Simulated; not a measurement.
# Re/LiF/Pt, plane by plane

A film of LiF between Re and Pt, with empty space beyond the electrodes. The atoms were relaxed with PBE.

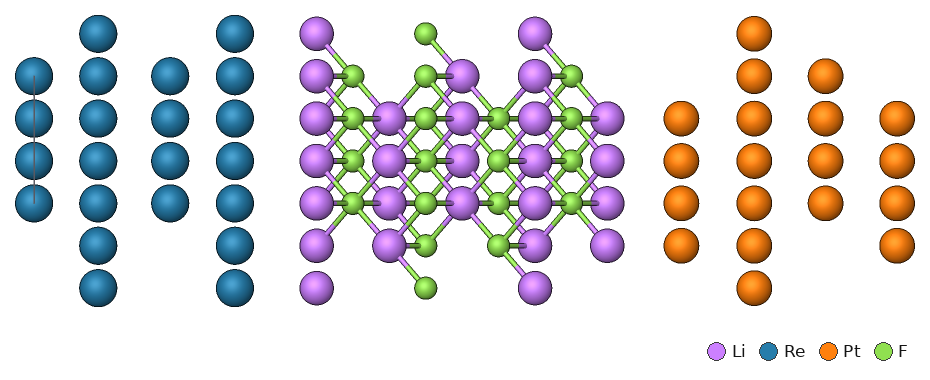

LiF has the rock-salt structure here. Left to right the picture shows four planes of Re, nine planes that each hold Li or F, and four planes of Pt. From its first to its last plane the LiF film measures 9.49 Å. Next to it the electrodes' nearest planes stand 2.67 Å away on the left and 2.42 Å on the right. To share one net in the plane, the materials are stretched (+) or compressed (−) along the interface: LiF by −3.8 % and Pt by −1.3 %.

| plane | atoms | distance to the next (Å) |
| --- | --- | --- |
| 1 | 1 Re | 2.10 |
| 2 | 1 Re | 2.35 |
| 3 | 1 Re | 2.12 |
| 4 | 1 Re | 2.67 |
| 5 | 1 Li | 1.18 |
| 6 | 1 F | 1.19 |
| 7 | 1 Li | 1.19 |
| 8 | 1 F | 1.19 |
| 9 | 1 Li | 1.19 |
| 10 | 1 F | 1.19 |
| 11 | 1 Li | 1.19 |
| 12 | 1 F | 1.17 |
| 13 | 1 Li | 2.42 |
| 14 | 1 Pt | 2.38 |
| 15 | 1 Pt | 2.33 |
| 16 | 1 Pt | 2.34 |
| 17 | 1 Pt |  |

The run (relaxation of atoms, PBE, Li5Re4Pt4F4, 17 atoms, k-mesh 12×12×1, cutoff 420 eV) took 89 s on 4 threads of Arm Neoverse V1, shared host.
